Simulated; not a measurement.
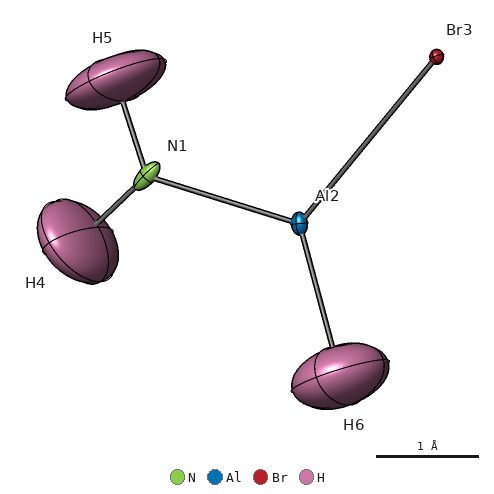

Displacement ellipsoids at the 50 % level, enlarged 2 times, from the internal vibrations of the free molecule (harmonic, no overall translation or rotation; no half-axis is drawn under 0.075 Å). Vibrations computed with RKS PBE0-D4/def2-TZVP. Temperature: 0 K (zero-point motion alone).

Give the displacement parameters, one line for each set of equivalent atoms.

| atom | U_eq (Å²) | rms amplitudes (Å) |
| --- | --- | --- |
| N1 | 0.0017 | 0.026, 0.028, 0.060 |
| Al2 | 0.00085 | 0.018, 0.029, 0.037 |
| Br3 | 0.00011 | 0.002, 0.007, 0.017 |
| H4 | 0.0235 | 0.087, 0.150, 0.201 |
| H5 | 0.0226 | 0.073, 0.169, 0.184 |
| H6 | 0.0213 | 0.097, 0.163, 0.167 |

Timing: a run of the PBE0-D4/def2-TZVP vibrational analysis behind this (6 atoms in its input) took 80 s on 2 threads (processor not recorded). The program was a development build.
